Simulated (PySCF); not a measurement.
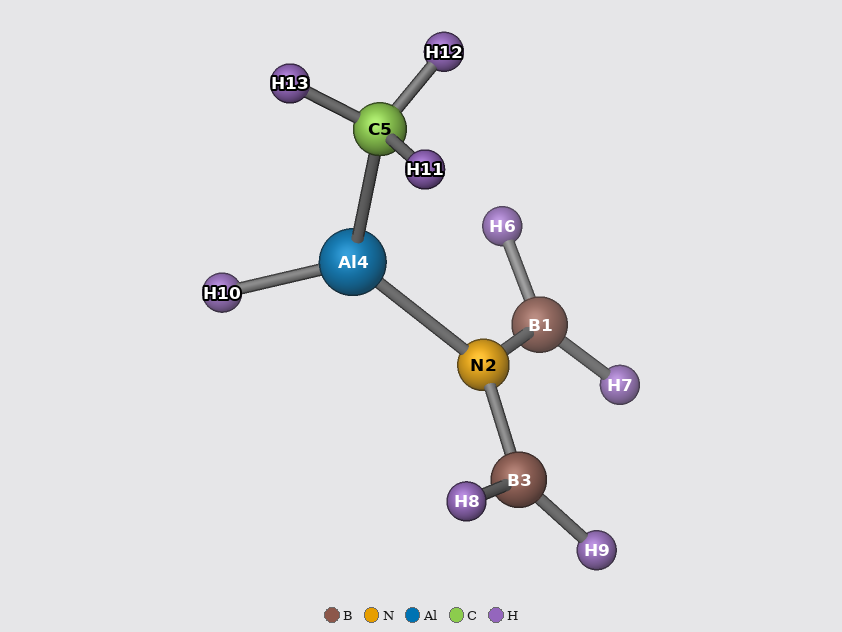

The computed structure is the end point of a GFN2-xTB optimisation. No frequency run is at hand to confirm it as a minimum. Properties computed with B3LYP/pcJ-1 indirect spin-spin coupling, non-relativistic, gas phase (PySCF 2.14.0). Isotopes: 27Al, 11B, 13C, 1H, 15N.

Give the spin–spin coupling constants of these pairs, with the number of bonds between them: B1/H6, N2/Al4, N2/H10, N2/C5, B3/Al4, B3/H6.

```csv
pair,bonds apart,J (Hz)
"B1, H6",1,122.3
"N2, Al4",1,−20.0
"N2, H10",2,−8.8
"N2, C5",2,−2.2
"B3, Al4",2,1.2
"B3, H6",3,11.0
```

The geometry is semi-empirical. Around Al, B such bond lengths and angles can be off by a tenth of an ångström or more and by several degrees, and values that hang on the shape move with them.

Timing: the B3LYP/pcJ-1 indirect spin-spin coupling run behind this (13 atoms in its input) needed 58 s on one thread of Arm Neoverse N1, with a peak memory of 0.92 GiB. The host was shared, so the time is rough.
